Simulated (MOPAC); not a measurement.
# CH3NOSSi: PM6-D3H4

Aim: the vertical ionisation energy of CH3NOSSi at PM6-D3H4, from 2 runs. 

Program for the calculation: MOPAC 23.2.5.

2 further runs of the same task are left out: 2 set aside as unsound or not needed.

**1. The system as given**

CH3NOSSi has 8 atoms, charge 0, and is taken as a singlet. Geometry: optimised at PM6-D3H4.

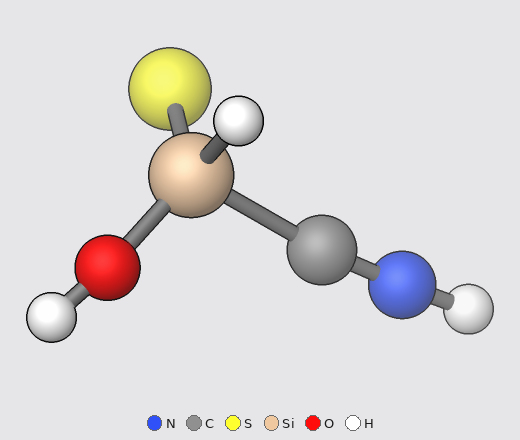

The structure, seen from a chosen angle (nitrogen blue, carbon grey, sulfur yellow, silicon light orange, oxygen red, hydrogen white).

**2. The harmonic vibrations at PM6-D3H4**

Contents of input.mop:

```
PM6-D3H4 FORCE THERMO(200,600,200) AUX(PRECISION=6) T=10M THREADS=1
PM6-D3H4 frequencies

N      0.260381 1     1.981314 1     1.037696 1
C      0.229131 1     0.970921 1     0.451883 1
S      0.018554 1    -1.573302 1     1.536598 1
Si     0.223769 1    -0.801755 1    -0.228955 1
O     -0.844355 1    -0.877555 1    -1.368567 1
H      0.289005 1     2.783331 1     1.604894 1
H      1.508395 1    -0.834218 1    -0.892520 1
H     -1.541775 1    -1.015026 1    -1.918667 1
```

Run with:

```bash
$ mopac input.mop
```

input.out:

```text
MOPAC v23.2.5
PM6-D3H4 CALCULATION RESULTS
[...]
           Empirical Formula: C H3 N O S Si  =     8 atoms
      MOLECULAR POINT GROUP   :   C1
[...]
 DIPOLE           X         Y         Z       TOTAL
 POINT-CHG.    -4.164    -5.919     0.367     7.246
 HYBRID        -0.983     0.804     1.078     1.666
 SUM           -5.147    -5.115     1.445     7.399
          GRADIENT NORM =   0.10413
[...]
          ZERO POINT ENERGY      24.041 KCAL/MOL
[...]
 FREQUENCY            83.56         C 2 -- Si4         +25.0% (284.2%)      0.3%
[...]
 FREQUENCY           142.17         C 2 -- Si4         +28.2% (267.0%)     85.1%
[...]
 FREQUENCY          2117.87         N 1 -- C 2         +62.9% ( 97.7%)    100.0%
[...]
 FREQUENCY          2159.70         Si4 -- H 7         +99.3% (100.0%)    100.0%
[...]
 FREQUENCY          2407.77         O 5 -- H 8         +99.6% ( 99.9%)     99.9%
[...]
 FREQUENCY          2825.11         N 1 -- H 6         +92.1% ( 98.5%)    100.0%
[...]
   TEMP. (K)   PARTITION FUNCTION   H.O.F.    ENTHALPY  HEAT CAPACITY ENTROPY
                                   KCAL/MOL   CAL/MOLE    CAL/K/MOL  CAL/K/MOL
 298.00  VIB.     0.2115D+02                  2402.9666    16.6891    14.1282
         ROT.     0.2005D+06                   888.2803     2.9808    27.2418
         INT.     0.4241D+07                  3291.2469    19.6699    41.3700
         TRA.     0.1043D+28                  1480.4672     4.9680    39.8665
         TOT.                      -64.111    4771.7141    24.6379    81.2365
 200.00  VIB.     0.5745D+01                  1018.3424    11.2715     8.5661
         ROT.     0.1102D+06                   596.1613     2.9808    26.0531
[...]
           FORCE CONSTANT IN CARTESIAN COORDINATES (Millidynes/A)
    ATOM   CHEMICAL       X               Y               Z
   NUMBER   SYMBOL  FORCE CONSTANT  FORCE CONSTANT  FORCE CONSTANT
      1       N       21.556820        0.759994        0.876252
      2       C       19.323653        0.747016        0.728244
      3       S        0.165141        4.452072        0.180641
      4      Si        4.441242        6.533551        4.967550
      5       O        1.852378        1.801185        3.644357
      6       H        4.291990        0.241144        0.262526
      7       H        0.368676        0.760928        2.103559
      8       H        0.871384        0.777461        2.105728
[...]
 * JOB ENDED NORMALLY *
[...]
```

It took 0.26 s on 1 thread of Intel Xeon Platinum 8375C at 2.90GHz (Ice Lake), shared host.

**3. The doublet cation: the energy at PM6-D3H4**

Contents of ch3nossi.mop:

```
PM6-D3H4 1SCF CHARGE=1 DISP AUX(PRECISION=9) THREADS=1
CH3NOSSi energy

N      0.260381 1     1.981314 1     1.037696 1
C      0.229131 1     0.970921 1     0.451883 1
S      0.018554 1    -1.573302 1     1.536598 1
Si     0.223769 1    -0.801755 1    -0.228955 1
O     -0.844355 1    -0.877555 1    -1.368567 1
H      0.289005 1     2.783331 1     1.604894 1
H      1.508395 1    -0.834218 1    -0.892520 1
H     -1.541775 1    -1.015026 1    -1.918667 1
```

Run with:

```bash
$ mopac ch3nossi.mop
```

ch3nossi.out:

```text
MOPAC v23.2.5
PM6-D3H4 CALCULATION RESULTS
[...]
           Empirical Formula: C H3 N O S Si  =     8 atoms
      MOLECULAR POINT GROUP   :   C1
[...]
     SCF FIELD WAS ACHIEVED
[...]
                              SUM =        119.55362 KCAL/MOL = FINAL HEAT OF FORMATION
          TOTAL ENERGY            =       -875.23700 EV
          ELECTRONIC ENERGY       =      -2505.82226 EV
          CORE-CORE REPULSION     =       1630.58526 EV
          COSMO AREA              =        128.77 SQUARE ANGSTROMS
          COSMO VOLUME            =        117.89 CUBIC ANGSTROMS
          IONIZATION POTENTIAL    =         13.990761 EV
          ALPHA SOMO LUMO (EV)    =        -14.417 -5.241
          BETA  SOMO LUMO (EV)    =        -13.991 -7.506
          NO. OF ALPHA ELECTRONS  =         14
          NO. OF BETA  ELECTRONS  =         13
          MOLECULAR WEIGHT        =        105.1863         POINT GROUP:  C1
[...]
                             CARTESIAN COORDINATES
   1    N        0.260381000     1.981314000     1.037696000
   2    C        0.229131000     0.970921000     0.451883000
   3    S        0.018554000    -1.573302000     1.536598000
   4   Si        0.223769000    -0.801755000    -0.228955000
   5    O       -0.844355000    -0.877555000    -1.368567000
   6    H        0.289005000     2.783331000     1.604894000
   7    H        1.508395000    -0.834218000    -0.892520000
   8    H       -1.541775000    -1.015026000    -1.918667000
           Empirical Formula: C H3 N O S Si  =     8 atoms
      MOLECULAR POINT GROUP   :   C1
[...]
              NET ATOMIC CHARGES AND DIPOLE CONTRIBUTIONS
  ATOM NO.   TYPE          CHARGE      No. of ELECS.   s-Pop       p-Pop       d-Pop
    1          N          -0.116576        5.1166     1.44762     3.66896
    2          C           0.207692        3.7923     1.33964     2.45267
    3          S          -0.038416        6.0384     1.92826     3.97676     0.13339
    4         Si           0.652742        3.3473     1.01136     1.29460     1.04129
    5          O          -0.461013        6.4610     1.55101     4.91000
    6          H           0.348690        0.6513     0.65131
    7          H           0.032132        0.9679     0.96787
    8          H           0.374749        0.6253     0.62525
 DIPOLE           X         Y         Z       TOTAL
 POINT-CHG.     0.591     4.415    -0.817     4.528
 HYBRID        -1.126     0.217     1.654     2.012
 SUM           -0.535     4.631     0.837     4.737
[...]
                    (S**2)  =    0.761846
[...]
 * JOB ENDED NORMALLY *
[...]
```

Run time: 0.04 s. Hardware: 1 thread of Intel Xeon Platinum 8375C at 2.90GHz (Ice Lake), shared host.

**4. Results**

Level: PM6-D3H4.

| quantity | value |
| --- | --- |
| run 2, PM6-D3H4: heat of formation | -64.1 kcal/mol |
| run 2, PM6-D3H4: lowest harmonic wavenumber | 84 cm⁻¹ |
| run 2, PM6-D3H4: highest harmonic wavenumber | 2825 cm⁻¹ |
| run 2, PM6-D3H4: zero-point energy | 100.6 kJ/mol |
| doublet cation: total energy | -32.16437 Eh |
| doublet cation: HOMO energy (over α and β) | -13.99 eV |
| doublet cation: LUMO energy (over α and β) | -7.51 eV |
| doublet cation: dispersion energy | -2.14 kJ/mol |
| doublet cation: heat of formation | 119.6 kcal/mol |
| doublet cation: ⟨S²⟩ | 0.762 |
| vertical ionisation energy (to the doublet cation) | 7.964 eV |

**Reading.** The vertical ionisation energy comes to 7.96 eV (768 kJ/mol). All 18 modes (run 2, PM6-D3H4) are real, so the shape is a minimum at this level.
